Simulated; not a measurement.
```xyz
5

C    -0.8121    0.2925    0.0279
C     0.2352   -0.3267    0.1939
K     2.2807   -1.8396    0.4500
O    -1.9770    0.9084   -0.1729
H    -1.8875    1.8404    0.0617
```

Geometry: B3LYP-D4/def2-TZVP.

These are results of an electronic-structure code, the program, isolated molecule in a Gaussian basis; Kohn-Sham density functional theory, functional PBE0, not measurements.

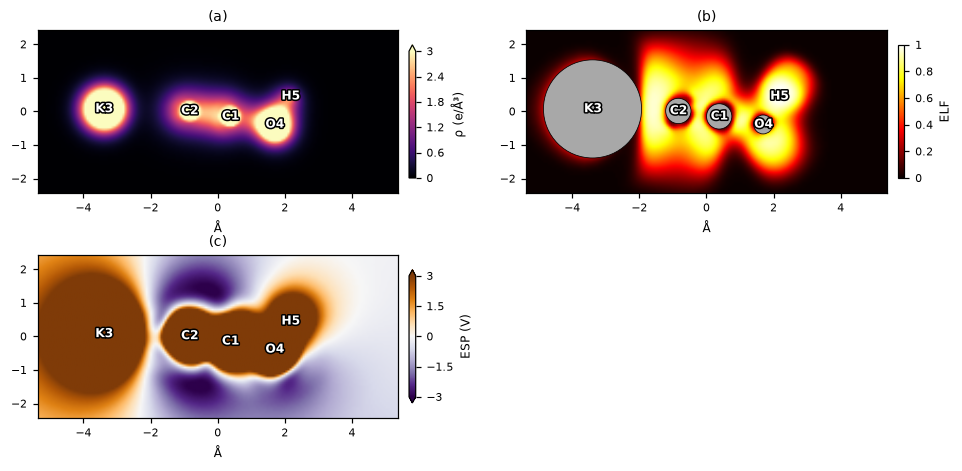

C₂HKO (SMILES OC#[C][K]). (a) electron density; (b) ELF; (c) electrostatic potential on the molecular plane. Grey discs cover the atomic cores in the ELF map.

### Read the bonding off the picture.

- The section cuts through C, K, O and H sites.
- C–C (1.23 Å): ρ is about 2.6 e/Å³ halfway; the ELF peaks at about 0.85 between the atoms; a short, multiple covalent bond.
- C–O (1.33 Å): ρ at the midpoint is about 2.4 e/Å³; the ELF peaks at about 0.90 between the atoms; a polar covalent bond.
- C–K (2.56 Å): the density is about 0.23 e/Å³ at the midpoint; the ELF peaks at about 0.95 in the valence shell of C, 0.7 Å from its nucleus, and is about 0.15 at the midpoint.
- O–H (0.97 Å): ρ at the midpoint is about 3.8 e/Å³; the ELF climbs to about 1 towards the hydrogen, as it does in any bond to H: a covalent bond by its length.
- The ELF also peaks beside O4, away from the bonds: lone-pair regions.
- Outside the dense part of the molecule the potential is most negative (−3.1 V) near C2.

Time and hardware: the run behind this (5 atoms in its input) took 7.5 s of wall time on 2 threads of Intel Xeon at 2.5 GHz (Skylake/Cascade Lake). Launch command: `dft run input.yaml --threads 2 --pin off --max-ram 4350MiB --events-out events.jsonl --progress --plain --runs-dir runs`. The host was shared with other jobs. The program was a development build.
